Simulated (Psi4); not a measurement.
## Run report: SiO, property calculation

SiO, SMILES O=[Si], computed with B3LYP/cc-pVTZ, RKS (Psi4 1.11).

The geometry comes from this level: PBE0-D4/def2-TZVP.

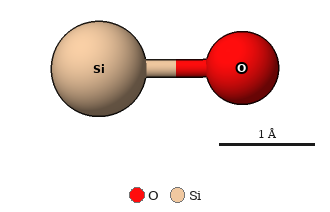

Figure 1. The structure (ball-and-stick view, seen at an oblique angle). Bond lengths as drawn: O–Si 1.51 Å.

### Input (calc.dat)
```
memory 1600 mb

molecule {
  0 1
  O     -1.21074753     0.43747160    -0.61227126
  Si     1.21074753    -0.43747160     0.61227126
  units bohr
  symmetry c1
}

set {
  basis                cc-pVTZ
  reference            rks
  puream               true
  scf_type             pk
  dft_radial_points    99
  dft_spherical_points 590
}

result, w = energy("b3lyp", return_wfn=True)
oeprop(w, "DIPOLE", "QUADRUPOLE", "MULLIKEN_CHARGES", "LOWDIN_CHARGES")
print_variables()
```

Run on 1 thread of Intel Xeon (Granite Rapids), 64 GiB of memory available, shared host.

Run as:
```bash
psi4 calc.dat calc.out -n 1
```

### What the program printed
```
Psi4 1.11 release

   => Loading Basis Set <=

    Name: CC-PVTZ
    Role: ORBITAL
    Keyword: BASIS

         ---------------------------------------------------------
                                   SCF
                              RKS Reference
                        1 Threads,   1525 MiB Core
         ---------------------------------------------------------

  ==> Geometry <==

    Molecular point group: c1
    Full point group: C_inf_v

    Geometry (in Bohr), charge = 0, multiplicity = 1:

       Center              X                  Y                   Z               Mass
    ------------   -----------------  -----------------  -----------------  -----------------
         O            0.000000000000     0.000000000000    -1.813990688034    15.994914619570
         SI          -0.000000000000    -0.000000000000     1.037091266614    27.976926534650

  Running in c1 symmetry.

  Rotational constants: A = ************  B =      0.72773  C =      0.72773 [cm^-1]
  Rotational constants: A = ************  B =  21816.65947  C =  21816.65947 [MHz]
  Nuclear repulsion =   39.283332356482084

  Charge       = 0
  Multiplicity = 1
  Electrons    = 22
  Nalpha       = 11
  Nbeta        = 11

  ==> Algorithm <==

  SCF Algorithm Type is PK.
  DIIS enabled.
  MOM disabled.
  Fractional occupation disabled.
  Guess Type is SAD.
  Energy threshold   = 1.00e-06
  Density threshold  = 1.00e-06
  Integral threshold = 1.00e-12

  ==> Primary Basis <==

  Basis Set: CC-PVTZ
    Blend: CC-PVTZ
    Number of shells: 22
    Number of basis functions: 64
    Number of Cartesian functions: 74
    Spherical Harmonics?: true
    Max angular momentum: 3

  ==> DFT Potential <==

   => LibXC <=

    Version 7.1.2

   => Composite Functional: B3LYP <=

    B3LYP Hyb-GGA Exchange-Correlation Functional

    Deriv               =              1
    GGA                 =           TRUE
    Meta                =          FALSE

    Exchange Hybrid     =           TRUE
    MP2 Hybrid          =          FALSE

   => Exchange Functionals <=

    0.0800   Slater exchange
    0.7200         Becke 88

   => Exact (HF) Exchange <=

    0.2000               HF

   => Correlation Functionals <=

    0.1900   Vosko, Wilk & Nusair (VWN5_RPA)
    0.8100   Lee, Yang & Parr

   => LibXC Density Thresholds  <==

    XC_HYB_GGA_XC_B3LYP:  1.00E-15

   => Molecular Quadrature <=

    Radial Scheme          =       TREUTLER
    Pruning Scheme         =           NONE
    Nuclear Scheme         =       TREUTLER

    Blocking Scheme        =         OCTREE
    BS radius alpha        =              1
    Pruning alpha          =              1
    Radial Points          =             99
    Spherical Points       =            590
    Total Points           =         110861
    Total Blocks           =            907
    Max Points             =            254
    Max Functions          =             64
    Weights Tolerance      =       1.00E-15

  ==> Integral Setup <==

  Using in-core PK algorithm.
   Calculation information:
      Number of atoms:                   2
      Number of AO shells:              22
      Number of primitives:             86
      Number of atomic orbitals:        74
      Number of basis functions:        64

      Integral cutoff                 1.00e-12
      Number of threads:                 1

  Performing in-core PK
  Using 4328480 doubles for integral storage.
  We computed 32131 shell quartets total.
  Whereas there are 32131 unique shell quartets.

  ==> DiskJK: Disk-Based J/K Matrices <==

    J tasked:                  Yes
    K tasked:                  Yes
    wK tasked:                  No
    Memory [MiB]:              950
    Schwarz Cutoff:          1E-12

  Cached 100.0% of DFT collocation blocks in 0.190 [GiB].

  Minimum eigenvalue in the overlap matrix is 4.3131674045E-03.
  Reciprocal condition number of the overlap matrix is 1.1428803236E-03.
    Using symmetric orthogonalization.

  ==> Pre-Iterations <==

  SCF Guess: Superposition of Atomic Densities via on-the-fly atomic UHF (no occupation information).

   -------------------------
    Irrep   Nso     Nmo
   -------------------------
     A         64      64
   -------------------------
    Total      64      64
   -------------------------

  ==> Iterations <==

                        Total Energy        Delta E     RMS |[F,P]|

   @RKS iter SAD:  -364.20677818568527   -3.64207e+02   0.00000e+00
   @RKS iter   1:  -364.46218924864263   -2.55411e-01   1.41832e-02 DIIS/ADIIS
   @RKS iter   2:  -360.51039896124036    3.95179e+00   3.85287e-02 DIIS/ADIIS
   @RKS iter   3:  -364.76306101772201   -4.25266e+00   4.06851e-03 DIIS/ADIIS
   @RKS iter   4:  -364.77788108825723   -1.48201e-02   1.54406e-03 DIIS/ADIIS
   @RKS iter   5:  -364.78175149006364   -3.87040e-03   7.12902e-04 DIIS/ADIIS
   @RKS iter   6:  -364.78261682649406   -8.65336e-04   1.75781e-04 DIIS/ADIIS
   @RKS iter   7:  -364.78266559339187   -4.87669e-05   1.84456e-05 DIIS
   @RKS iter   8:  -364.78266617925277   -5.85861e-07   1.56388e-06 DIIS
   @RKS iter   9:  -364.78266618281799   -3.56522e-09   5.77258e-07 DIIS
  Energy and wave function converged.

  ==> Post-Iterations <==

   Electrons on quadrature grid:
      Ntotal   =   22.0000000341 ; deviation = 3.414e-08

    Orbital Energies [Eh]
    ---------------------

    Doubly Occupied:

       1A    -66.169545     2A    -19.114317     3A     -5.313079
       4A     -3.672969     5A     -3.672969     6A     -3.666159
       7A     -0.943408     8A     -0.439174     9A     -0.335355
      10A     -0.335355    11A     -0.312653

    Virtual:

      12A     -0.076049    13A     -0.076049    14A      0.034090
      15A      0.175170    16A      0.207575    17A      0.207575
      18A      0.240938    19A      0.240938    20A      0.260689
      21A      0.306197    22A      0.306197    23A      0.512857
      24A      0.640691    25A      0.699853    26A      0.699853
      27A      0.945381    28A      0.945382    29A      0.947029
      30A      0.947029    31A      0.956067    32A      0.956067
      33A      0.988726    34A      0.988726    35A      1.059668
      36A      1.158164    37A      1.158164    38A      1.191651
      39A      1.598637    40A      1.674547    41A      1.674547
      42A      1.870837    43A      2.021830    44A      2.021830
      45A      2.211304    46A      2.211304    47A      2.412297
      48A      2.794995    49A      3.764148    50A      3.764148
      51A      4.604394    52A      5.146429    53A      5.146429
      54A      5.186915    55A      5.186915    56A      5.248758
      57A      5.248758    58A      5.378535    59A      6.295276
      60A      6.295278    61A      6.641068    62A      6.641068
      63A      6.807703    64A      8.669152

    Final Occupation by Irrep:
              A
    DOCC [    11 ]
    NA   [    11 ]
    NB   [    11 ]

  @RKS Final Energy:  -364.78266618281799

   => Energetics <=

    Nuclear Repulsion Energy =             39.2833323564820844
    One-Electron Energy =                -583.2017565678336268
    Two-Electron Energy =                 202.9074877555866010
    DFT Exchange-Correlation Energy =     -23.7717297270531382
    Empirical Dispersion Energy =           0.0000000000000000
    VV10 Nonlocal Energy =                  0.0000000000000000
    Total Energy =                       -364.7826661828180477

Computation Completed

Properties will be evaluated at   0.000000,   0.000000,   0.000000 [a0]

Properties computed using the SCF density matrix

 Multipole Moments:

 ------------------------------------------------------------------------------------
     Multipole            Electronic (a.u.)      Nuclear  (a.u.)        Total (a.u.)
 ------------------------------------------------------------------------------------

 L = 1.  Multiply by 2.5417464519 to convert [e a0] to [Debye]
 Dipole X            :          0.0000000           -0.0000000            0.0000000
 Dipole Y            :         -0.0000000           -0.0000000           -0.0000000
 Dipole Z            :          1.1547142            0.0073522            1.1620664
 Magnitude           :                                                    1.1620664

 ------------------------------------------------------------------------------------

	total time  =          4 seconds =       0.07 minutes

Properties will be evaluated at   0.000000,   0.000000,   0.000000 [a0]
OEProp: No title given, name of density matrix used for the following properties is 'SCF density'

 Multipole Moments:

 ------------------------------------------------------------------------------------
     Multipole            Electronic (a.u.)      Nuclear  (a.u.)        Total (a.u.)
 ------------------------------------------------------------------------------------

 L = 1.  Multiply by 2.5417464519 to convert [e a0] to [Debye]
 Dipole X            :          0.0000000           -0.0000000            0.0000000
 Dipole Y            :         -0.0000000           -0.0000000           -0.0000000
 Dipole Z            :          1.1547142            0.0073522            1.1620664
 Magnitude           :                                                    1.1620664

 L = 2.  Multiply by 1.3450342976 to convert [e a0^2] to [Debye ang]
 Quadrupole XX       :        -12.1023147            0.0000000          -12.1023147
 Quadrupole XY       :          0.0000000            0.0000000            0.0000000
 Quadrupole XZ       :          0.0000000           -0.0000000            0.0000000
 Quadrupole YY       :        -12.1023147            0.0000000          -12.1023147
 Quadrupole YZ       :          0.0000000           -0.0000000           -0.0000000
 Quadrupole ZZ       :        -56.4144193           41.3823139          -15.0321054
 Traceless XX        :         14.7707015          -13.7941046            0.9765969
 Traceless YY        :         14.7707015          -13.7941046            0.9765969
 Traceless ZZ        :        -29.5414030           27.5882092           -1.9531938

 ------------------------------------------------------------------------------------
  Mulliken Charges: (a.u.)
   Center  Symbol    Alpha    Beta     Spin     Total
       1     O     4.19497  4.19497  0.00000 -0.38994
       2    SI     6.80503  6.80503  0.00000  0.38994

   Total alpha = 11.00000, Total beta = 11.00000, Total charge = -0.00000

  Lowdin Charges: (a.u.)
   Center  Symbol    Alpha    Beta     Spin     Total
       1     O     4.03292  4.03292  0.00000 -0.06584
       2    SI     6.96708  6.96708  0.00000  0.06584

  Total alpha = 11.00000, Total beta = 11.00000, Total charge = -0.00000

  Variable Map:
  ----------------------------------------------------------------------------
  "CURRENT ENERGY"              =>    -364.782666182818
  "CURRENT REFERENCE ENERGY"    =>    -364.782666182818
  "DD SOLVATION ENERGY"         =>       0.000000000000
  "DFT FUNCTIONAL TOTAL ENERGY" =>    -364.782666182818
  "DFT TOTAL ENERGY"            =>    -364.782666182818
  "DFT VV10 ENERGY"             =>       0.000000000000
  "DFT XC ENERGY"               =>     -23.771729727053
  "GRID ELECTRONS ALPHA"        =>      11.000000017071
  "GRID ELECTRONS BETA"         =>      11.000000017071
  "GRID ELECTRONS TOTAL"        =>      22.000000034142
  "NUCLEAR REPULSION ENERGY"    =>      39.283332356482
  "ONE-ELECTRON ENERGY"         =>    -583.201756567834
  "PCM POLARIZATION ENERGY"     =>       0.000000000000
  "PE ENERGY"                   =>       0.000000000000
  "SCF ITERATION ENERGY"        =>    -364.782666182818
  "SCF ITERATIONS"              =>       9.000000000000
  "SCF TOTAL ENERGY"            =>    -364.782666182818
  "TWO-ELECTRON ENERGY"         =>     202.907487755587
  "XC GRID RADIAL POINTS"       =>      99.000000000000
  "XC GRID SPHERICAL POINTS"    =>     590.000000000000
  "XC GRID TOTAL POINTS"        =>  110861.000000000000

  Array Variable Map:
  ----------------------------------------------------------------------------
  "CURRENT DIPOLE"              =>       0.000000000000 ... 1.162066414204 1 by 3
  "DIPOLE"                      =>       0.000000000000 ... 1.162066414204 1 by 3
  "QUADRUPOLE"                  =>     -12.102314687694 ... -15.032105390552 1 by 6
  "SCF DIPOLE"                  =>       0.000000000000 ... 1.162066414204 1 by 3
  "SCF TOTAL ENERGIES"          =>    -364.206778185685 ... -364.782666182818 1 by 10

    Psi4 run time: 0:00:03.69
```

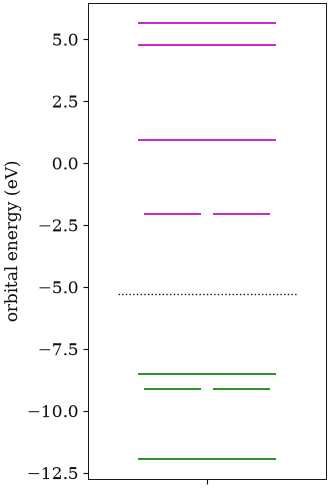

Figure 2. Orbital energies near the frontier; the dotted line parts filled from empty levels, and levels within 0.02 eV of each other stand side by side. Highest filled −8.51 eV, lowest empty −2.07 eV, 6.44 eV apart.

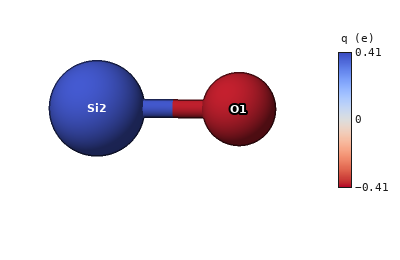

Figure 3. Mulliken charges, as the colour of each atom (ball-and-stick view, seen on its broad side; atoms are numbered from 1 in the order of the input). By element: O −0.39 and Si +0.39 e.

### Results in brief

```tsv
quantity	value
outcome	converged
total energy	−364.782666 hartree
basis functions	64
HOMO	−8.51 eV
LUMO	−2.07 eV
dipole moment	2.95 D
wall time	4.8 s
peak memory	0.64 GiB
```
